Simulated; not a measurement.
## CmSb: single-point calculation (part 1 of 2)

The run: single-point calculation of CmSb (slab, 6 atoms in the cell). Method and program: DFT PBE+U, scalar-relativistic, plane waves, PAW, Ueff = 4 eV on Cm f, spin-polarised.

It belongs to a series of runs on one base structure; here: (1 1 1) slab cut from the bulk. Figures and captions count atoms from 1; the log counts them from 0 in places.

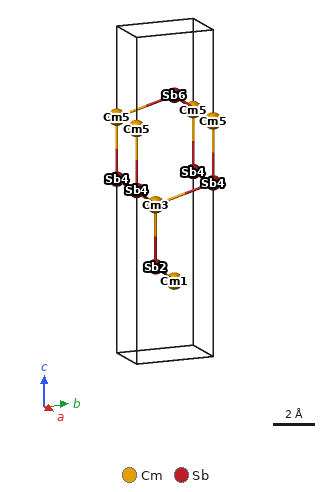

The structure as given in the input (ball-and-stick view of the cell of the calculation, with the vacuum cut short, seen slightly off an axis; atoms are numbered from 1 in the order of the input). Near neighbours in the crystal (not all of them lie inside the picture): Cm has 3 Sb at 3.08 Å; Sb has 4 Cm at 3.08 Å; Cm has 4 Sb at 3.08 Å; Sb has 3 Cm at 3.08 Å.

Input file:
```yaml
crystal:
  lattice:
    - [5.0256582182, 0.0, 0.0]
    - [-2.5128291091, 4.3523476877, 0.0]
    - [0.0, 0.0, 24.2327236921]
  atoms:
    - { symbol: Cm, position: [0.3333333333, 0.6666666667, 0.3094988453], spin: 7.6 }
    - { symbol: Sb, position: [0.6666666667, 0.3333333333, 0.3518324352] }
    - { symbol: Cm, position: [0.6666666667, 0.3333333333, 0.478833205], spin: 7.6 }
    - { symbol: Sb, position: [0.0, 0.0, 0.521166795] }
    - { symbol: Cm, position: [0.0, 0.0, 0.6481675648], spin: 7.6 }
    - { symbol: Sb, position: [0.3333333333, 0.6666666667, 0.6905011547] }
basis:
  ecutwfc: 420
kpoints:
  mp_grid: { grid: [6, 6, 1] }
hamiltonian:
  xc: pbe
  hubbard: { sites: [{ species: Cm, l: f, u_eff: 4.0 }] }
scf:
  occupations: { method: gaussian, width: 0.05 }
  lower_state_search: "off"
output:
  forces: true
  eigenvalues: true
  hubbard: { sites: [{ species: Cm, l: f }] }
  populations: true
  write_density: true
  write_potential: true
  elf: true
  volumetric_format: npy
magnetization:
  spin_polarized: true
efield:
  axis: 3
  dipole_correction: true
  ramp_width: 0.04
```

Command:
```bash
dft run input.yaml --threads 4 --pin off --max-ram 10240MiB --backend cpu --events-out ev --progress --plain --runs-dir out
```

Log:
```
Cm: projections on atomic orbitals take those of the free atom [Xe 4f14 5d10] 5f7 6s2 6p6 6d1 7s2, of charge +0.00 (hamiltonian.pseudopotentials.projection_atoms); the dataset's partial waves leave at most 1.5e-4 of an orbital's norm unspanned inside its sphere
Sb: projections on atomic orbitals take those of the free atom [Kr] 4d10 5s2 5p3, of charge +0.00 (hamiltonian.pseudopotentials.projection_atoms); the dataset's partial waves leave at most 3.6e-6 of an orbital's norm unspanned inside its sphere
Engine: dft, x86_64-unknown-linux-gnu
Pseudopotentials: kind: paw
Pseudopotential: Cm, paw, valence charge 18, recommended cutoff 420 eV (normal), Cm.paw
Pseudopotential: Sb, paw, valence charge 15, recommended cutoff 420 eV (normal), Sb.paw
Functional definition: PBE
  parameter kappa = 0.804
  parameter beta = 0.06672455060314922
  exchange = pbe_x(kappa = kappa, mu = beta*pi^2/3)
  correlation = pbe_c(beta = beta)
Crystal: 6 atoms, lattice volume = 530.052 Å³
Basis set: ecut = 420 eV, 10431 PW (Γ), exchange–correlation on 72×72×324 points (8 copies of the dense FFT grid, shifted against one another)
Bands: 74, of which v1, the nominal top of the filled ones, is band 50 counted from 1 (49 counted from 0)
Symmetry: 6 space group operations
k-points: 7 of 36 (time reversal used)
Non-local potential: Cm, projectors of the file, l = 0: 3, l = 1: 2, l = 2: 2, l = 3: 3
Non-local potential: Sb, projectors of the file, l = 0: 2, l = 1: 2, l = 2: 2, l = 3: 2
PAW form: soft (Blöchl's): semilocal exchange-correlation on the pseudo side does not see the compensation charge
PAW one-centre angular grid: Cm, 590 points (default); XC on 64 Gauss nodes
PAW one-centre angular grid: Sb, 590 points (default); XC on 64 Gauss nodes
Initial density: superposition of atomic densities (neutral atoms: chi_scale 0, normalization atom)
Starting moments: Σ|m| = 22.8 μB on 3 of 6 sites
Initial wavefunctions: pseudopotential atomic-orbital guess
Functional: x = pbe(κ = 0.804, μ = 0.2195149727645171), c = pbe(β = 0.06672455060314922)
SCF iter   1: F=—  HF=-68035.036612 eV  |F-HF|=—  |Δ(HF+E_count)|=         —  Δρ=6.86e-2 (↑6.04e-2 ↓6.86e-2)  dr2=1.77e1  dr2_m=1.97e1  M=21.000 μB ∫|m|=22.114 μB  β_m=1.00  ethr=3.10e-3  p=0.000 e·Å  D=2.26e-10 V/Å  ΔV_dip=-0.00 eV  dr2_dipole=9.92e0  V_vac-E_F(+/−)=5.37/5.37 eV  ⟨swp⟩=7.2  Hψ=4557  notcnv=0
efield: sawtooth ramp at fractional position 0.9800 (placed from the atoms, in the widest stretch of the axis that holds none; the zero of the levels goes with the place), width 0.0400; the density the first Hamiltonian is built on has a dipole p = 0.000 e·Å; the dipole correction subtracts the counter field D = 2.26e-10 V/Å, which shifts the + side's vacuum level by -0.00 eV against the − side's; the planar-averaged density in the ramp window peaks in size at 1.7e-8 e/Å³
preconditioner: auto → Resta (q_TF=auto, 2.063 Å⁻¹)  ε∞=3.5  [insulator: Δε(μ)=1.113 eV  Ē_g=6.892 eV  σ=0.050 eV  W_gap=1.00  n_scr=80 (ndim 8)  ℏωp=10.8 eV  f_vac=0.464  D(μ)=0.00/eV (n_scr^D=0)  ε∞_Penn≈3.5  vacuum switching on, ρ_ref=3.4e-3 e/Å³]
spin=Collinear: Resta preconditioning applied to the charge; magnetization (m = ρ↑ − ρ↓) channel mixes plain (no charge-response kernel on spin).
SCF iter   2: F=—  HF=-68033.587362 eV  |F-HF|=—  |Δ(HF+E_count)|=    1.45e0  Δρ=1.26e-1 (↑1.70e-2 ↓1.26e-1)  dr2=7.30e2  dr2_m=1.80e1  M=17.160 μB ∫|m|=17.706 μB  β_m=0.30  ethr=3.10e-3  p=-0.719 e·Å  D=-2.46e-1 V/Å  ΔV_dip=5.95 eV  dr2_dipole=4.31e2  V_vac-E_F(+/−)=8.44/2.49 eV  ⟨swp⟩=3.6  Hψ=2366  notcnv=0  defer=129  κ⁻¹=1.0e0(r=1)
preconditioner: auto → none  [metal: Δε(μ)=0.005 eV  Ē_g=6.594 eV  σ=0.050 eV  W_gap=0.06  n_scr=80 (ndim 8)  ℏωp=10.8 eV  f_vac=0.466  D(μ)=45.67/eV (n_scr^D=552)]
SCF iter   3: F=—  HF=-68031.923125 eV  |F-HF|=—  |Δ(HF+E_count)|=    1.66e0  Δρ=3.23e-2 (↑2.24e-2 ↓3.23e-2)  dr2=1.06e1  dr2_m=3.44e0  M=21.000 μB ∫|m|=21.797 μB  β_m=1.00  ethr=3.10e-3  p=-0.296 e·Å  D=-1.01e-1 V/Å  ΔV_dip=2.45 eV  dr2_dipole=6.39e0  V_vac-E_F(+/−)=5.51/3.07 eV  ⟨swp⟩=3.0  Hψ=2166  notcnv=0  defer=143  κ⁻¹=7.3e-4(r=2)
SCF iter   4: F=—  HF=-68031.326973 eV  |F-HF|=—  |Δ(HF+E_count)|=   5.96e-1  Δρ=8.37e-3 (↑6.49e-3 ↓8.37e-3)  dr2=4.23e0  dr2_m=8.72e-3  M=21.196 μB ∫|m|=21.966 μB  β_m=1.00  ethr=3.10e-3  p=-0.419 e·Å  D=-1.43e-1 V/Å  ΔV_dip=3.46 eV  dr2_dipole=1.64e0  V_vac-E_F(+/−)=5.57/2.11 eV  ⟨swp⟩=2.9  Hψ=1766  notcnv=0  defer=108  κ⁻¹=4.0e-4(r=3)
SCF iter   5: F=—  HF=-68033.911357 eV  |F-HF|=—  |Δ(HF+E_count)|=    2.58e0  Δρ=5.93e-3 (↑5.48e-3 ↓5.93e-3)  dr2=4.34e0  dr2_m=1.47e-3  M=21.171 μB ∫|m|=22.013 μB  β_m=1.20  ethr=3.10e-3  p=-0.377 e·Å  D=-1.29e-1 V/Å  ΔV_dip=3.12 eV  dr2_dipole=2.33e0  V_vac-E_F(+/−)=5.41/2.29 eV  ⟨swp⟩=1.9  Hψ=1665  notcnv=0  defer=104
Mixer restart at iter 5: flushing history
spin-set hold released at iteration 5 (site moments contracting): the magnetisation degrees of freedom join the quasi-Newton model from the next iteration; the mixer history was flushed
SCF iter   6: F=—  HF=-68086.389898 eV  |F-HF|=—  |Δ(HF+E_count)|=    5.25e1  Δρ=1.97e-1 (↑1.14e-1 ↓1.97e-1)  dr2=3.39e3  dr2_m=5.73e1  M=12.440 μB ∫|m|=12.740 μB  β_m=1.20  ethr=3.10e-3  p=-1.486 e·Å  D=-5.07e-1 V/Å  ΔV_dip=12.29 eV  dr2_dipole=2.07e3  V_vac-E_F(+/−)=11.74/-0.55 eV  ⟨swp⟩=11.1  Hψ=5447  notcnv=0  defer=142  κ⁻¹=1.0e0(r=1)
SCF iter   7: F=—  HF=-68035.560783 eV  |F-HF|=—  |Δ(HF+E_count)|=    5.08e1  Δρ=8.07e-3 (↑5.26e-3 ↓8.07e-3)  dr2=3.68e0  dr2_m=1.11e-1  M=22.010 μB ∫|m|=22.566 μB  β_m=1.20  ethr=3.10e-3  p=-0.421 e·Å  D=-1.44e-1 V/Å  ΔV_dip=3.48 eV  dr2_dipole=1.57e0  V_vac-E_F(+/−)=5.86/2.38 eV  ⟨swp⟩=5.9  Hψ=3326  notcnv=0  defer=110  κ⁻¹=2.8e-4(r=2)
SCF iter   8: F=—  HF=-68035.445963 eV  |F-HF|=—  |Δ(HF+E_count)|=   1.15e-1  Δρ=5.60e-3 (↑3.18e-3 ↓5.60e-3)  dr2=3.54e0  dr2_m=3.84e-2  M=21.197 μB ∫|m|=22.062 μB  β_m=1.20  ethr=3.10e-3  p=-0.333 e·Å  D=-1.14e-1 V/Å  ΔV_dip=2.76 eV  dr2_dipole=2.22e0  V_vac-E_F(+/−)=5.44/2.68 eV  ⟨swp⟩=3.2  Hψ=1454  notcnv=0  defer=99  κ⁻¹=9.3e-6(r=3)
SCF iter   9: F=—  HF=-68035.912745 eV  |F-HF|=—  |Δ(HF+E_count)|=   4.67e-1  Δρ=5.33e-3 (↑3.12e-3 ↓5.33e-3)  dr2=5.84e-1  dr2_m=4.43e-2  M=21.453 μB ∫|m|=22.251 μB  β_m=1.20  ethr=3.10e-3  p=-0.354 e·Å  D=-1.21e-1 V/Å  ΔV_dip=2.93 eV  dr2_dipole=7.55e-2  V_vac-E_F(+/−)=5.43/2.50 eV  ⟨swp⟩=2.3  Hψ=1368  notcnv=0  defer=96  κ⁻¹=3.5e-6(r=4)
SCF iter  10: F=—  HF=-68036.113737 eV  |F-HF|=—  |Δ(HF+E_count)|=   2.01e-1  Δρ=4.21e-3 (↑2.63e-3 ↓4.21e-3)  dr2=3.39e-1  dr2_m=2.67e-2  M=21.567 μB ∫|m|=22.372 μB  β_m=1.20  ethr=5.90e-4  p=-0.330 e·Å  D=-1.13e-1 V/Å  ΔV_dip=2.73 eV  dr2_dipole=8.41e-3  V_vac-E_F(+/−)=5.41/2.68 eV  ⟨swp⟩=2.9  Hψ=1199  notcnv=0  defer=100  κ⁻¹=1.1e-6(r=5)
SCF iter  11: F=—  HF=-68036.243070 eV  |F-HF|=—  |Δ(HF+E_count)|=   1.29e-1  Δρ=2.73e-3 (↑1.83e-3 ↓2.73e-3)  dr2=1.43e-1  dr2_m=1.12e-2  M=21.463 μB ∫|m|=22.454 μB  β_m=1.20  ethr=3.43e-4  p=-0.307 e·Å  D=-1.05e-1 V/Å  ΔV_dip=2.54 eV  dr2_dipole=1.59e-5  V_vac-E_F(+/−)=5.36/2.83 eV  ⟨swp⟩=3.3  Hψ=1638  notcnv=0  defer=104  κ⁻¹=5.3e-7(r=6)
SCF iter  12: F=—  HF=-68036.273599 eV  |F-HF|=—  |Δ(HF+E_count)|=   3.05e-2  Δρ=2.05e-3 (↑1.25e-3 ↓2.05e-3)  dr2=1.94e-1  dr2_m=6.65e-3  M=21.160 μB ∫|m|=22.543 μB  β_m=1.20  ethr=1.45e-4  p=-0.293 e·Å  D=-9.99e-2 V/Å  ΔV_dip=2.42 eV  dr2_dipole=9.66e-2  V_vac-E_F(+/−)=5.33/2.91 eV  ⟨swp⟩=2.8  Hψ=1183  notcnv=0  defer=105  κ⁻¹=2.0e-7(r=7)
SCF iter  13: F=—  HF=-68036.285924 eV  |F-HF|=—  |Δ(HF+E_count)|=   1.23e-2  Δρ=1.91e-3 (↑1.22e-3 ↓1.91e-3)  dr2=1.06e-1  dr2_m=6.31e-3  M=21.038 μB ∫|m|=22.676 μB  β_m=1.20  ethr=1.45e-4  p=-0.300 e·Å  D=-1.02e-1 V/Å  ΔV_dip=2.48 eV  dr2_dipole=3.53e-2  V_vac-E_F(+/−)=5.36/2.89 eV  ⟨swp⟩=2.3  Hψ=1244  notcnv=0  defer=108  κ⁻¹=4.1e-8(r=8)
SCF iter  14: F=—  HF=-68036.305727 eV  |F-HF|=—  |Δ(HF+E_count)|=   1.98e-2  Δρ=1.72e-3 (↑1.72e-3 ↓1.45e-3)  dr2=4.39e-1  dr2_m=5.63e-3  M=21.002 μB ∫|m|=23.035 μB  β_m=1.20  ethr=1.07e-4  p=-0.304 e·Å  D=-1.04e-1 V/Å  ΔV_dip=2.51 eV  dr2_dipole=3.40e-1  V_vac-E_F(+/−)=5.36/2.85 eV  ⟨swp⟩=3.4  Hψ=1525  notcnv=0  defer=105  κ⁻¹=4.8e-8(r=8)
SCF iter  15: F=—  HF=-68036.315602 eV  |F-HF|=—  |Δ(HF+E_count)|=   9.87e-3  Δρ=2.34e-3 (↑2.34e-3 ↓1.80e-3)  dr2=8.76e-1  dr2_m=1.06e-2  M=21.039 μB ∫|m|=23.080 μB  β_m=1.20  ethr=1.07e-4  p=-0.312 e·Å  D=-1.07e-1 V/Å  ΔV_dip=2.58 eV  dr2_dipole=6.79e-1  V_vac-E_F(+/−)=5.42/2.83 eV  ⟨swp⟩=1.6  Hψ=1085  notcnv=0  defer=104  κ⁻¹=1.1e-5(r=8)
SCF iter  16: F=—  HF=-68036.286943 eV  |F-HF|=—  |Δ(HF+E_count)|=   2.87e-2  Δρ=9.61e-4 (↑7.25e-4 ↓9.61e-4)  dr2=2.76e-1  dr2_m=1.71e-3  M=21.000 μB ∫|m|=23.074 μB  β_m=1.20  ethr=1.07e-4  p=-0.279 e·Å  D=-9.52e-2 V/Å  ΔV_dip=2.31 eV  dr2_dipole=2.16e-1  V_vac-E_F(+/−)=5.20/2.89 eV  ⟨swp⟩=2.4  Hψ=1552  notcnv=0  defer=104  κ⁻¹=4.7e-5(r=8)
SCF iter  17: F=—  HF=-68036.291042 eV  |F-HF|=—  |Δ(HF+E_count)|=   4.10e-3  Δρ=4.67e-4 (↑3.06e-4 ↓4.67e-4)  dr2=4.61e-3  dr2_m=6.52e-4  M=21.000 μB ∫|m|=22.907 μB  β_m=1.20  ethr=1.07e-4  p=-0.277 e·Å  D=-9.47e-2 V/Å  ΔV_dip=2.30 eV  dr2_dipole=3.34e-3  V_vac-E_F(+/−)=5.18/2.89 eV  ⟨swp⟩=1.4  Hψ=1211  notcnv=0  defer=104  κ⁻¹=5.1e-5(r=8)
SCF iter  18: F=—  HF=-68036.293897 eV  |F-HF|=—  |Δ(HF+E_count)|=   2.85e-3  Δρ=2.05e-4 (↑2.05e-4 ↓1.45e-4)  dr2=3.67e-3  dr2_m=1.17e-4  M=21.000 μB ∫|m|=22.847 μB  β_m=1.20  ethr=4.66e-6  p=-0.280 e·Å  D=-9.56e-2 V/Å  ΔV_dip=2.32 eV  dr2_dipole=2.67e-3  V_vac-E_F(+/−)=5.21/2.90 eV  ⟨swp⟩=2.0  Hψ=1246  notcnv=0  defer=104  κ⁻¹=4.6e-5(r=8)
SCF iter  19: F=—  HF=-68036.294420 eV  |F-HF|=—  |Δ(HF+E_count)|=   5.23e-4  Δρ=1.66e-4 (↑1.66e-4 ↓1.11e-4)  dr2=1.32e-2  dr2_m=3.11e-5  M=21.000 μB ∫|m|=22.814 μB  β_m=1.20  ethr=3.70e-6  p=-0.282 e·Å  D=-9.64e-2 V/Å  ΔV_dip=2.34 eV  dr2_dipole=1.04e-2  V_vac-E_F(+/−)=5.23/2.90 eV  ⟨swp⟩=2.0  Hψ=1221  notcnv=0  defer=104  κ⁻¹=1.5e-5(r=8)
SCF iter  20: F=—  HF=-68036.294385 eV  |F-HF|=—  |Δ(HF+E_count)|=   3.43e-5  Δρ=6.47e-5 (↑6.11e-5 ↓6.47e-5)  dr2=1.70e-3  dr2_m=9.64e-6  M=21.000 μB ∫|m|=22.839 μB  β_m=1.20  ethr=3.70e-6  p=-0.283 e·Å  D=-9.67e-2 V/Å  ΔV_dip=2.34 eV  dr2_dipole=1.26e-3  V_vac-E_F(+/−)=5.24/2.89 eV  ⟨swp⟩=1.0  Hψ=932  notcnv=0  defer=104  κ⁻¹=4.1e-6(r=8)
SCF iter  21: F=—  HF=-68036.294439 eV  |F-HF|=—  |Δ(HF+E_count)|=   5.40e-5  Δρ=2.65e-5 (↑2.65e-5 ↓2.49e-5)  dr2=4.20e-5  dr2_m=1.62e-6  M=21.000 μB ∫|m|=22.853 μB  β_m=1.20  ethr=1.71e-6  p=-0.283 e·Å  D=-9.66e-2 V/Å  ΔV_dip=2.34 eV  dr2_dipole=2.32e-5  V_vac-E_F(+/−)=5.23/2.89 eV  ⟨swp⟩=1.2  Hψ=935  notcnv=0  defer=104  κ⁻¹=1.4e-6(r=8)
SCF iter  22: F=—  HF=-68036.294501 eV  |F-HF|=—  |Δ(HF+E_count)|=   6.21e-5  Δρ=1.31e-5 (↑1.31e-5 ↓1.30e-5)  dr2=9.13e-6  dr2_m=3.40e-7  M=21.000 μB ∫|m|=22.855 μB  β_m=1.20  ethr=4.24e-8  p=-0.283 e·Å  D=-9.65e-2 V/Å  ΔV_dip=2.34 eV  dr2_dipole=4.10e-6  V_vac-E_F(+/−)=5.23/2.89 eV  ⟨swp⟩=2.0  Hψ=1260  notcnv=0  defer=104  κ⁻¹=1.8e-6(r=8)
SCF iter  23: F=—  HF=-68036.294508 eV  |F-HF|=—  |Δ(HF+E_count)|=   6.41e-6  Δρ=8.12e-6 (↑8.12e-6 ↓3.80e-6)  dr2=1.09e-5  dr2_m=6.29e-8  M=21.000 μB ∫|m|=22.857 μB  β_m=1.20  ethr=9.22e-9  p=-0.282 e·Å  D=-9.64e-2 V/Å  ΔV_dip=2.34 eV  dr2_dipole=7.37e-6  V_vac-E_F(+/−)=5.23/2.89 eV  ⟨swp⟩=2.0  Hψ=1426  notcnv=0  defer=104  κ⁻¹=4.4e-7(r=8)
SCF iter  24: F=—  HF=-68036.294508 eV  |F-HF|=—  |Δ(HF+E_count)|=   1.56e-7  Δρ=4.57e-6 (↑4.57e-6 ↓2.03e-6)  dr2=4.20e-6  dr2_m=2.15e-8  M=21.000 μB ∫|m|=22.857 μB  β_m=1.20  ethr=9.22e-9  p=-0.283 e·Å  D=-9.64e-2 V/Å  ΔV_dip=2.34 eV  dr2_dipole=3.17e-6  V_vac-E_F(+/−)=5.23/2.89 eV  ⟨swp⟩=1.0  Hψ=941  notcnv=0  defer=104  κ⁻¹=2.6e-7(r=8)
SCF iter  25: F=—  HF=-68036.294508 eV  |F-HF|=—  |Δ(HF+E_count)|=   9.66e-8  Δρ=1.51e-6 (↑1.51e-6 ↓8.80e-7)  dr2=4.08e-7  dr2_m=3.12e-9  M=21.000 μB ∫|m|=22.856 μB  β_m=1.20  ethr=4.24e-9  p=-0.283 e·Å  D=-9.64e-2 V/Å  ΔV_dip=2.34 eV  dr2_dipole=3.36e-7  V_vac-E_F(+/−)=5.23/2.89 eV  ⟨swp⟩=1.0  Hψ=932  notcnv=0  defer=104  κ⁻¹=5.6e-7(r=8)
SCF iter  26: F=-68036.294508 eV  HF=-68036.294508 eV  |F-HF|=1.25e-8  |Δ(HF+E_count)|=   1.11e-8  Δρ=5.63e-7 (↑5.63e-7 ↓5.10e-7)  dr2=5.72e-9  dr2_m=1.51e-10  M=21.000 μB ∫|m|=22.856 μB  ethr=1.01e-10  p=-0.282 e·Å  D=-9.64e-2 V/Å  ΔV_dip=2.34 eV  dr2_dipole=4.04e-12  V_vac-E_F(+/−)=5.23/2.89 eV  ⟨swp⟩=19.9  Hψ=8462  notcnv=0
SCF 1 converged in 26 iterations: F = -68036.294508 eV  dr2 = 5.72e-9
  greatest PAW one-centre occupation: 0.996 electrons in one spin orbital (limit 2), on the Sb atom at site 5 (counted from 0), in its partial waves of l = 2
```

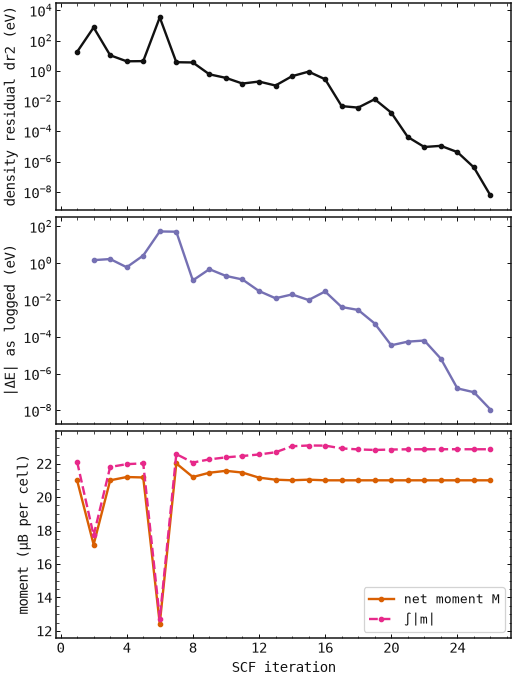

Convergence of the self-consistent field: density residual dr2, size of the energy change and magnetic moment against the SCF iteration. The residual falls unevenly and jumps up by a factor of two or more 5 times on the way down. The net moment starts and ends at 21.0 μB per cell, with excursions between 12.4 and 22.0 on the way.

Time and hardware: the PBE+U single point behind this (6 atoms in its input) needed 21 s of wall time on 4 threads of Intel Xeon 6975P-C (Granite Rapids), with a peak memory of 1.4 GiB. The host was shared, and the program was a development build.
